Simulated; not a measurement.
# Calculations on Ag10HC

Part 1: Relaxation

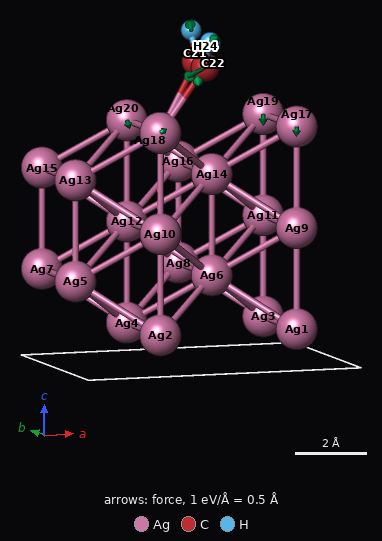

Starting geometry of a slab of composition Ag10HC with the computed forces as green arrows. A ball-and-stick model of the cell of the calculation, outlined in the plane, without the vacuum (origin shifted), seen slightly off an axis.

It is C2H2 on Ag(110), set down by a guess. The run prepares the start of a later molecular dynamics calculation, from a guessed geometry. 8 atoms are held fixed.

Computed with DFT LDA, scalar-relativistic, plane waves, PAW. (plane-wave cutoff 420 eV; k-point mesh 2 × 2 × 1; occupations fermi dirac; smearing width 0.15 eV; no spin polarisation; atoms relaxed in a fixed cell; force threshold 0.08 eV/Å; at most 25 steps)

**Is this structure relaxed? If not, where do the atoms go?**

It isn't relaxed: the largest force vector, on a C atom, is 3.18 eV/Å. The final displacements have little in common with the starting forces (cosine between the two patterns 0.11). Over 20 geometry steps the energy falls by 1.284 eV per cell of the calculation. The largest force component left free by the constraints goes from 2.9 to 0.053 eV/Å. The largest move is that of an H atom, 1.73 Å at 81° to the normal (−c side). By element the largest moves are H 1.73 Å, C 1.66 Å, Ag 0.36 Å. The lattice vectors keep their values. Near-neighbour distances that change, for instance: Ag–C 3.106 → 2.112 Å, Ag–C 2.463 → 2.868 Å, Ag–Ag 2.892 → 2.686 Å, Ag–Ag 2.892 → 2.730 Å. New near contacts form, among them: Ag–C (3.11 → 2.11 Å). Bond angles that change, for instance: Ag–C–C 82.4° → 113.4°, Ag–C–H 135.2° → 110.1°, C–C–H 131.2° → 136.6°. Cost: 2 min on 4 threads of INTEL(R) XEON(R) PLATINUM 8581C CPU @ 2.30GHz (Emerald Rapids), on a shared host, peak memory 3.2 GiB.

Limits of the set-up: the k-point mesh may be coarse for a cell with partly filled bands; the program's low-accuracy preset was used; the periodic images lie only 5.8 Å apart, so the values are limited by the cell's size.

Part 2: Dynamics

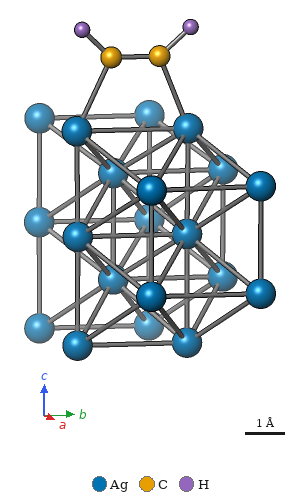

Starting frame of a dynamics run of C2H2 on Ag(110) (24 atoms in the cell). A ball-and-stick model of the simulation cell, with the vacuum cut short, seen slightly off an axis. Bonds to atoms that aren't drawn are left out.

Method: DFT LDA, scalar-relativistic, plane waves, PAW.

Input
```yaml
accuracy: low
crystal:
  lattice:
    - [8.18, 0.0, 0.0]
    - [0.0, 5.784133, 0.0]
    - [0.0, 0.0, 16.784133]
  atoms:
    - { symbol: Ag, position: [0.0, 0.0, 0.0595801] }
    - { symbol: Ag, position: [0.5, 0.0, 0.0595801] }
    - { symbol: Ag, position: [0.0, 0.5, 0.0595801] }
    - { symbol: Ag, position: [0.5, 0.5, 0.0595801] }
    - { symbol: Ag, position: [0.25, 0.25, 0.1457349] }
    - { symbol: Ag, position: [0.75, 0.25, 0.1457349] }
    - { symbol: Ag, position: [0.25, 0.75, 0.1457349] }
    - { symbol: Ag, position: [0.75, 0.75, 0.1457349] }
    - { symbol: Ag, position: [0.00024362, -0.00147748, 0.22290497] }
    - { symbol: Ag, position: [0.50067218, 0.00073077, 0.22691087] }
    - { symbol: Ag, position: [0.00024972, 0.50188908, 0.22289823] }
    - { symbol: Ag, position: [0.5006604, 0.49992122, 0.2268819] }
    - { symbol: Ag, position: [0.24959214, 0.25062129, 0.30933638] }
    - { symbol: Ag, position: [0.75271657, 0.25060176, 0.30936891] }
    - { symbol: Ag, position: [0.2535365, 0.7505219, 0.31094973] }
    - { symbol: Ag, position: [0.74927224, 0.75064809, 0.31111656] }
    - { symbol: Ag, position: [0.00188474, -0.00020024, 0.38291099] }
    - { symbol: Ag, position: [0.50029351, -0.00362073, 0.3895598] }
    - { symbol: Ag, position: [0.0018502, 0.50160921, 0.38290661] }
    - { symbol: Ag, position: [0.50110444, 0.5051191, 0.3894364] }
    - { symbol: C, position: [0.53707687, 0.361566, 0.5037879] }
    - { symbol: C, position: [0.536371, 0.1410908, 0.50374113] }
    - { symbol: H, position: [0.55211145, 0.49871272, 0.54806204] }
    - { symbol: H, position: [0.54953165, 0.00364975, 0.54817421] }
basis:
  ecutwfc: 420.0
kpoints:
  mp_grid: { grid: [2, 2, 1] }
hamiltonian:
  xc: lda
scf:
  occupations: { method: fermi_dirac, width: 0.15 }
  lower_state_search: "off"
md:
  timestep: 0.75
  n_steps: 300
  ensemble: nvt_langevin
  temperature: 900.0
  initial_velocities: maxwell_boltzmann
  seed: 807354
  friction: 0.02
  constraints: [{ sites: [0, 1, 2, 3, 4, 5, 6, 7] }]
```

Command:
```bash
dft run input.yaml --threads 4 --pin off --max-ram 10240MiB --backend cpu --events-out ev --progress --plain --runs-dir out
```

Question: What does the trajectory do?

Answer: Over the second half the temperature averages 837 K (spread ±121 K). The temperature is still climbing (679 K in the second quarter, 911 K in the last), so the run isn't equilibrated. The potential energy still changes at the end, so equilibrium isn't shown. The potential energy in the second half lies on average 60.7 meV per atom above the first frame. Root-mean-square distances from the starting positions over the second half, with the common drift of all atoms taken out: H 0.99 Å, C 0.58 Å, Ag 0.26 Å. Against the typical shortest distance between atoms in the first frame, about 2.7 Å, the C and H atoms make wide excursions, while the Ag atoms stay at their sites; the run is too short to say whether this is diffusion. 1 of the 16 free atoms end more than three quarters of that spacing from the start.

Along the run (each row but the first and the last is the mean over the interval that it begins):

```csv
time (fs),potential energy (meV/atom),T (K)
0.0,0.0,900
27.8,38.8,668
55.5,53.1,671
83.2,45.4,675
111.0,37.5,825
138.8,52.0,691
166.5,71.2,915
194.2,79.1,918
222.0,73.7,796
```

The paths of the atoms:

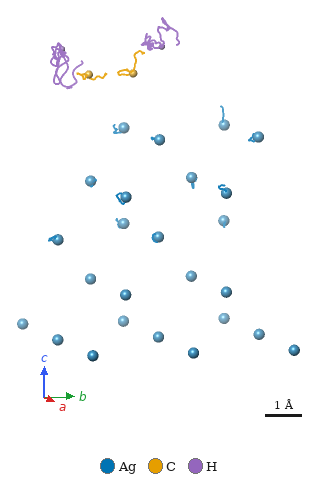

Limits of the set-up: the k-point mesh may be coarse for a cell with partly filled bands; the program's low-accuracy preset was used; the periodic images lie only 5.8 Å apart, so the values are limited by the cell's size.

Part 3: Dynamics

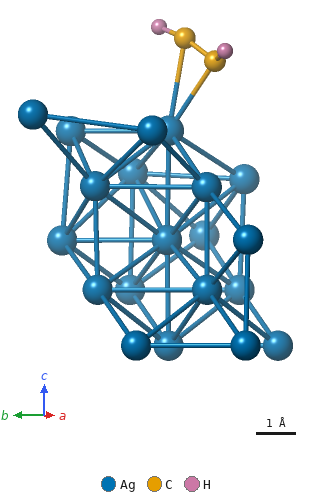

Starting frame of a dynamics run of C2H2 on Ag(110) (24 atoms in the cell). It starts from the last geometry of an earlier run, with fresh velocities. Style: ball-and-stick. Shown: the simulation cell, with the vacuum cut short, from a free direction. Bonds to atoms that aren't drawn are left out.

Level of theory: DFT LDA, scalar-relativistic, plane waves, PAW.

Input file:
```yaml
accuracy: low
crystal:
  lattice:
    - [8.18, 0.0, 0.0]
    - [0.0, 5.784133, 0.0]
    - [0.0, 0.0, 16.784133]
  atoms:
    - { symbol: Ag, position: [0.0, 0.0, 0.0595801] }
    - { symbol: Ag, position: [0.5, 0.0, 0.0595801] }
    - { symbol: Ag, position: [0.0, 0.5, 0.0595801] }
    - { symbol: Ag, position: [0.5, 0.5, 0.0595801] }
    - { symbol: Ag, position: [0.25, 0.25, 0.1457349] }
    - { symbol: Ag, position: [0.75, 0.25, 0.1457349] }
    - { symbol: Ag, position: [0.25, 0.75, 0.1457349] }
    - { symbol: Ag, position: [0.75, 0.75, 0.1457349] }
    - { symbol: Ag, position: [0.02930584, -0.00292246, 0.22268977] }
    - { symbol: Ag, position: [0.50598534, -0.01182732, 0.22199329] }
    - { symbol: Ag, position: [-0.02440867, 0.47760782, 0.22978343] }
    - { symbol: Ag, position: [0.50411944, 0.50855578, 0.22263647] }
    - { symbol: Ag, position: [0.2643672, 0.25582521, 0.30391855] }
    - { symbol: Ag, position: [0.75314128, 0.22883053, 0.31636011] }
    - { symbol: Ag, position: [0.26268777, 0.76563594, 0.30539681] }
    - { symbol: Ag, position: [0.76018742, 0.73913033, 0.32574743] }
    - { symbol: Ag, position: [0.01851956, -0.02267667, 0.41581682] }
    - { symbol: Ag, position: [0.52241727, -0.04658226, 0.39046467] }
    - { symbol: Ag, position: [0.0481435, 0.44106143, 0.39114384] }
    - { symbol: Ag, position: [0.49379555, 0.49657519, 0.3912447] }
    - { symbol: C, position: [0.49334109, 0.42393152, 0.5338257] }
    - { symbol: C, position: [0.42015602, 0.26446683, 0.49836476] }
    - { symbol: H, position: [0.5715115, 0.56481691, 0.55112891] }
    - { symbol: H, position: [0.30608975, 0.18465674, 0.51394376] }
basis:
  ecutwfc: 150.0
kpoints:
  mp_grid: { grid: [2, 2, 1] }
hamiltonian:
  xc: lda
scf:
  occupations: { method: fermi_dirac, width: 0.15 }
  lower_state_search: "off"
  max_iter: 92
md:
  timestep: 0.5
  n_steps: 200
  ensemble: nve
  temperature: 1350.0
  initial_velocities: maxwell_boltzmann
  seed: 723721
  constraints: [{ sites: [0, 1, 2, 3, 4, 5, 6, 7] }]
```

Launched with:
```bash
dft run input.yaml --threads 4 --pin off --max-ram 10240MiB --backend cpu --events-out ev --progress --plain --runs-dir out
```

**Predict how the run goes.**

Over the second half the temperature averages 2389 K (spread ±217 K). It is well above the start because potential energy is released as heat. The potential energy in the second half lies on average 89.5 meV per atom below the first frame. In the second half of the run the atoms are, in the root-mean-square, this far from where they began (common drift taken out): H 1.06 Å, C 0.58 Å, Ag 0.42 Å. The run lasts only 100 fs, too short to tell vibration from diffusion. The total energy stays between −0.024 and 0.11 meV per atom of its start. A straight-line fit has a slope that amounts to −0.018 meV per atom over 100 fs (under 0.1 % of the mean kinetic energy), its mean offset in the second half is under 0.1 %, and the ripple about the line is under 0.1 % of the kinetic energy's fluctuation. With a drift under 2 % and a ripple under 7 %, the integration is accurate. The plane-wave cutoff is below what these potentials need, so energies and forces are off.

Along the run (each row but the first and the last is the mean over the interval that it begins):

```tsv
time (fs)	potential energy (meV/atom)	T (K)
0.0	0.0	1350
12.5	-37.3	1783
25.0	-138.7	2959
37.5	-154.2	3140
50.0	-94.1	2443
62.5	-68.9	2151
75.0	-102.1	2535
87.5	-94.2	2443
100.0	-57.1	2013
```

The paths of the atoms:

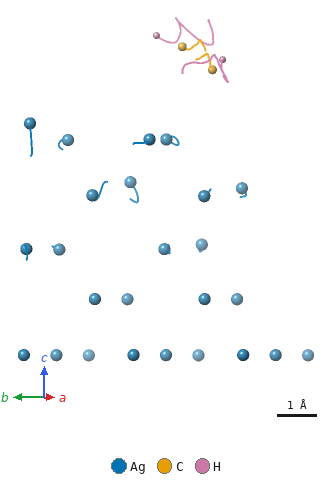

Limits of the set-up: the k-point mesh may be coarse for a cell with partly filled bands; the cutoff lies below the recommended one; the program's low-accuracy preset was used; the periodic images lie only 5.8 Å apart, so the values are limited by the cell's size.

The run took 3.2 min on 4 threads of INTEL(R) XEON(R) PLATINUM 8581C CPU @ 2.30GHz (Emerald Rapids), with other jobs on the host, peak memory 1 GiB.
